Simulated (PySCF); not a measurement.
Run report: C7H5O3 (charge −1), spin–spin coupling calculation

C7H5O3, charge −1, computed with X3LYP/pcseg-1 indirect spin-spin coupling, non-relativistic, gas phase (PySCF 2.14.0).

The geometry comes from this level: GFN2-xTB. Figures and captions count atoms from 1; the log counts them from 0 in places.

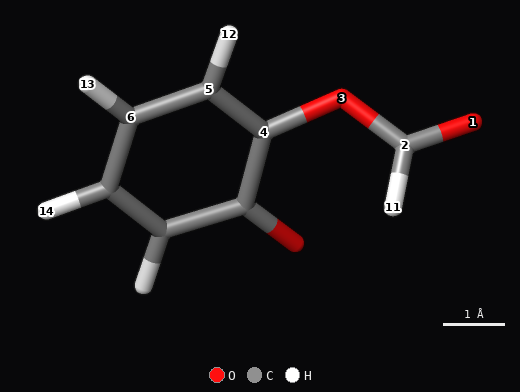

Fig. 1: The input geometry (stick view, seen at a tilt; atoms are numbered from 1 in the order of the input). Bond lengths as drawn: C–C 1.37 to 1.44 Å, C–H 1.08 to 1.10 Å and C–O 1.21 to 1.41 Å.

### Results in brief

- outcome: converged
- total energy: −495.183259 hartree
- HOMO: −0.80 eV
- LUMO: 3.96 eV
- hardware: 1 CPU thread, shared host
- wall time: 23 s
- peak memory: 0.88 GiB

### Notes

Settings chosen away from the usual ones: X3LYP/pcseg-1.

### Input file
```
{"job": {"kind": "j", "xc": "X3LYP", "basis": "pcseg-1"}, "charge": -1, "multiplicity": 1}
O      3.476584     0.141678    -1.952747
C      2.438611     0.338610    -1.364948
O      1.497523    -0.570065    -1.266803
C      0.386976    -0.310528    -0.438271
C     -0.853728    -0.665928    -0.913636
C     -1.983919    -0.501063    -0.126591
C     -1.829607     0.020648     1.152242
C     -0.594432     0.369350     1.637363
C      0.606641     0.236750     0.874120
O      1.745184     0.558003     1.295092
H      2.195265     1.320013    -0.920342
H     -0.928583    -1.074380    -1.914240
H     -2.960124    -0.777321    -0.501989
H     -2.705941     0.153039     1.780105
H     -0.494863     0.769183     2.638736
```

The first line tells a small driver script what to run in PySCF; the rest is the geometry in Å.

Command:
```bash
OMP_NUM_THREADS=1 python <driver script> task.json out
```

### Output
```
coarse grid: 13960 points
cycle   1  E = -494.7843036497  dE =  2.049e+00  |g| = 1.185e+00  |ddm| = 4.609e+00
cycle   2  E = -493.7311245951  dE =  1.053e+00  |g| = 2.516e+00  |ddm| = 5.387e+00
cycle   3  E = -495.0321464404  dE = -1.301e+00  |g| = 4.312e-01  |ddm| = 4.553e+00
cycle   4  E = -495.0707798391  dE = -3.863e-02  |g| = 1.532e-01  |ddm| = 6.902e-01
cycle   5  E = -495.0747241710  dE = -3.944e-03  |g| = 6.392e-02  |ddm| = 2.103e-01
cycle   6  E = -495.0756212287  dE = -8.971e-04  |g| = 2.067e-02  |ddm| = 9.174e-02
cycle   7  E = -495.0757094024  dE = -8.817e-05  |g| = 6.751e-03  |ddm| = 2.539e-02
cycle   8  E = -495.0757181437  dE = -8.741e-06  |g| = 1.781e-03  |ddm| = 7.370e-03
final grid: 138944 points
cycle   9  E = -495.1832445665  dE = -2.402e-05  |g| = 7.997e-03  |ddm| = 3.686e-02
cycle  10  E = -495.1832145170  dE =  3.005e-05  |g| = 1.436e-02  |ddm| = 2.508e-02
cycle  11  E = -495.1832584315  dE = -4.391e-05  |g| = 2.195e-03  |ddm| = 1.865e-02
cycle  12  E = -495.1832594533  dE = -1.022e-06  |g| = 3.219e-04  |ddm| = 3.187e-03
cycle  13  E = -495.1832594705  dE = -1.715e-08  |g| = 1.517e-04  |ddm| = 4.622e-04
cycle  14  E = -495.1832594757  dE = -5.247e-09  |g| = 3.863e-05  |ddm| = 2.130e-04
cycle  15  E = -495.1832594761  dE = -3.374e-10  |g| = 1.626e-05  |ddm| = 6.121e-05
```

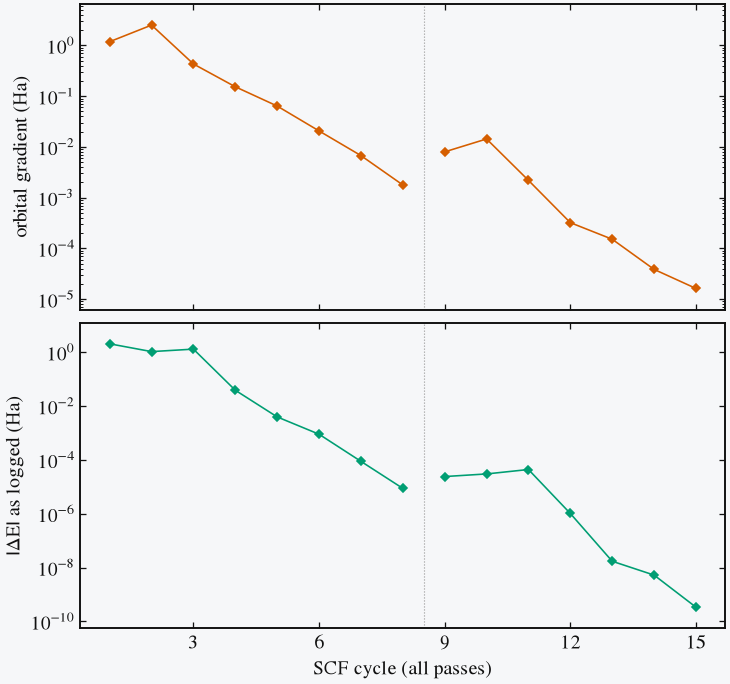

Fig. 2: Convergence of the self-consistent field: orbital gradient and size of the energy change against the SCF cycle. The dotted line marks the change from a coarse to the final integration grid. The first 8 cycles use a coarse grid, the final grid takes over at cycle 9, and the field converges after 15 cycles in all.

```
converged SCF energy = -495.1832594761

Indirect spin-spin couplings (Hz)
  i      j    bonds     total        FC       PSO       DSO        SD
  0 O   10 H    2     -7.307    -8.954     1.315     0.332         -
  1 C   10 H    1    209.220   208.498    -0.722     1.444         -
  1 C   11 H    4     -0.468    -0.428     0.131    -0.171         -
  1 C   13 H    6     -0.310    -0.231     0.144    -0.223         -
  2 O   10 H    2    -11.330   -12.309     0.865     0.115         -
  2 O   11 H    3     -2.423    -2.502     0.214    -0.135         -
  2 O   12 H    4     -0.681    -0.766    -0.055     0.140         -
  2 O   14 H    4     -0.602    -0.610    -0.170     0.178         -
  3 C   10 H    3      0.879     0.783    -0.261     0.357         -
  3 C   11 H    2     -4.941    -3.604    -1.227    -0.111         -
  3 C   12 H    3      7.601     7.813     0.181    -0.393         -
  3 C   13 H    4     -1.936    -1.770     0.166    -0.331         -
  3 C   14 H    3      5.160     5.230     0.297    -0.367         -
  4 C   11 H    1    151.014   149.678     0.271     1.065         -
  4 C   12 H    2      0.544     1.690    -0.855    -0.291         -
  4 C   13 H    3      7.409     7.713     0.169    -0.473         -
  4 C   14 H    4     -1.313    -1.110     0.203    -0.406         -
  5 C   11 H    2     -1.419    -0.351    -0.775    -0.293         -
  5 C   12 H    1    154.593   152.691     0.933     0.968         -
  5 C   13 H    2     -0.297     0.823    -0.819    -0.302         -
  5 C   14 H    3      7.687     8.005     0.163    -0.481         -
  6 C   11 H    3      7.734     8.034     0.176    -0.476         -
  6 C   12 H    2     -0.152     1.037    -0.859    -0.330         -
  6 C   13 H    1    146.162   144.855     0.352     0.955         -
  6 C   14 H    2     -0.560     0.727    -0.977    -0.311         -
  7 C   11 H    4     -1.742    -1.518     0.178    -0.402         -
  7 C   12 H    3      5.996     6.360     0.119    -0.483         -
  7 C   13 H    2     -0.972     0.372    -1.040    -0.304         -
  7 C   14 H    1    155.558   154.089     0.435     1.034         -
  8 C   11 H    3      3.261     3.419     0.203    -0.361         -
  8 C   12 H    4     -1.031    -0.876     0.164    -0.319         -
  8 C   13 H    3      6.688     6.888     0.157    -0.358         -
  8 C   14 H    2     -1.076    -0.131    -0.911    -0.035         -
  9 O   10 H    5     -1.146    -1.243     0.370    -0.273         -
  9 O   11 H    4     -0.448    -0.494    -0.169     0.215         -
  9 O   12 H    5      0.955     0.760    -0.006     0.202         -
  9 O   13 H    4     -0.300    -0.342    -0.151     0.193         -
  9 O   14 H    3      0.481    -0.272     0.750     0.003         -
 10 H   11 H    5     -0.237     0.024     0.546    -0.806         -
 10 H   12 H    6     -0.317    -0.009     0.524    -0.831         -
 10 H   13 H    7     -0.285    -0.004     0.466    -0.748         -
 10 H   14 H    6     -0.181    -0.017     0.331    -0.494         -
 11 H   12 H    3      6.019     6.198     0.141    -0.319         -
 11 H   13 H    4      0.607     1.267     1.142    -1.802         -
 11 H   14 H    5     -0.603     0.094     1.118    -1.815         -
 12 H   13 H    3      5.330     5.545     0.163    -0.378         -
 12 H   14 H    4      0.404     1.087     1.113    -1.796         -
 13 H   14 H    3      6.686     6.903     0.053    -0.270         -
```

Hardware: one thread of Intel Xeon Platinum 8488C. The machine was shared with other jobs.
